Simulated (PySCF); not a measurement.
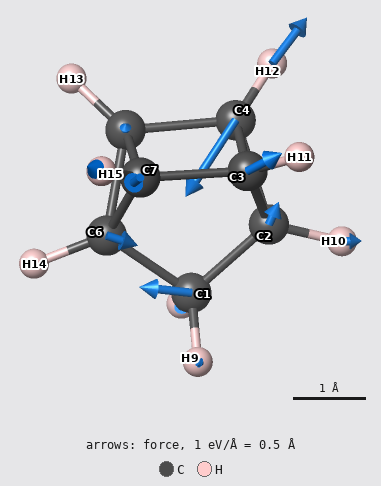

Starting geometry of C7H8 with the computed forces as blue arrows. A ball-and-stick model, seen at a tilt.

The start comes from GFN2-xTB. Its atoms were then displaced at random by about 0.01 Å.

These are results of PBE0-D3(BJ)/def2-SVP geometry optimisation, gas phase in PySCF 2.14.0, density-fitted response routines, not measurements. 

Is this structure relaxed? If not, where do the atoms go?

It isn't relaxed: the largest force vector, on a C atom, is 2.62 eV/Å. The final displacements follow the starting forces only in part (cosine between the two patterns 0.63). Over 5 geometry steps the energy falls by 2.88 kcal/mol. The largest move after the best rigid fit is that of an H atom, 0.038 Å. Largest moves by element: H 0.038 Å, C 0.032 Å. Some distances before and after: C–H 1.047 → 1.090 Å, C–C 1.478 → 1.509 Å, C–C 1.538 → 1.509 Å, C–C 1.513 → 1.541 Å. Bond angles that change, for instance: C–C–H 133.1° → 129.7°, C–C–H 110.0° → 112.3°, H–C–H 110.8° → 108.8°.

Run time: the PBE0-D3(BJ)/def2-SVP geometry optimisation behind this (15 atoms in its input) took 39 s on one thread of Intel Xeon Platinum 8488C, with a peak memory of 0.63 GiB. The host was shared, so the time is rough.
